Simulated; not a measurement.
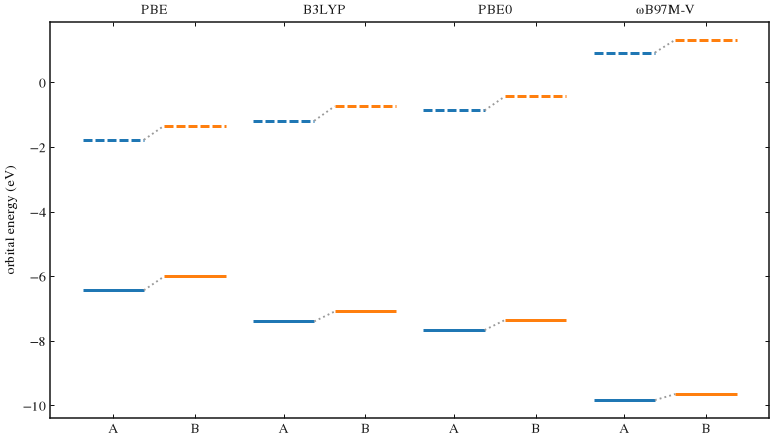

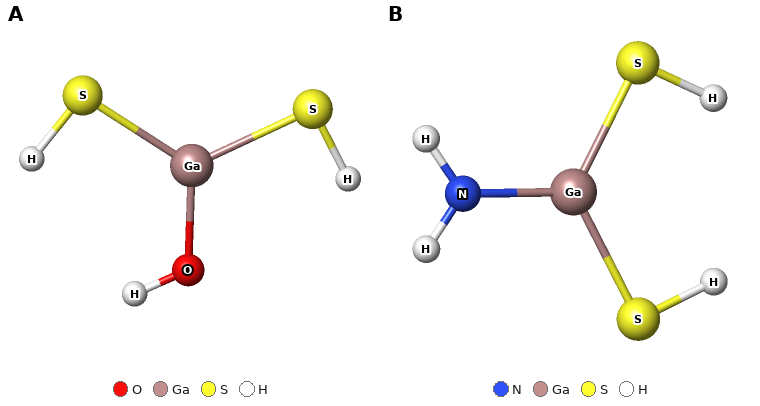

One change: A, GaH₃S₂O (SMILES [OH][Ga]([SH])[SH]), becomes B, GaNH₄S₂ (SMILES [NH2][Ga]([SH])[SH]). OH on Ga is replaced by NH₂. HOMO (solid) and LUMO (dashed) computed in def2-TZVPP at PBE0-D4/def2-TZVP geometries, both minima by their frequencies, gas phase. Empty levels above zero depend strongly on the basis.

### What does the change do to HOMO and LUMO?

PBE: the HOMO rises by 0.43 eV, the LUMO rises by 0.44 eV, and the separation goes from 4.66 to 4.67 eV. B3LYP: the HOMO rises by 0.31 eV, the LUMO rises by 0.45 eV, and the separation goes from 6.21 to 6.35 eV. PBE0: the HOMO rises by 0.31 eV, the LUMO rises by 0.44 eV, and the separation goes from 6.80 to 6.92 eV. ωB97M-V: the HOMO rises by 0.19 eV, the LUMO rises by 0.40 eV, and the separation goes from 10.76 to 10.97 eV.

### Do the functionals agree on the effect?

They agree on the direction for both levels; the HOMO shift lies between 0.19 and 0.43 eV and the LUMO shift between 0.40 and 0.45 eV, while the separations themselves differ by up to 6.3 eV between functionals.
